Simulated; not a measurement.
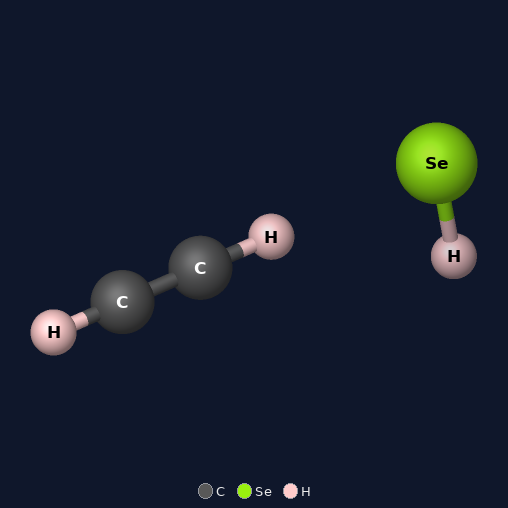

The species has charge −1 and is a spin singlet. Computed geometry: PBE0-D4/def2-TZVPD optimisation. No frequency run is at hand to confirm it as a minimum. Method: RKS PBE0-D4/def2-TZVPPD.

Computed properties:

The species is C₂H₃Se⁻.
- HOMO energy (Kohn–Sham orbital): −0.55 eV

Cost: the PBE0-D4/def2-TZVPPD run behind this (6 atoms in its input) needed 1.9 s of wall time on 2 threads of AMD EPYC 9B14. The host was shared, so the time is rough. The program was a development build.
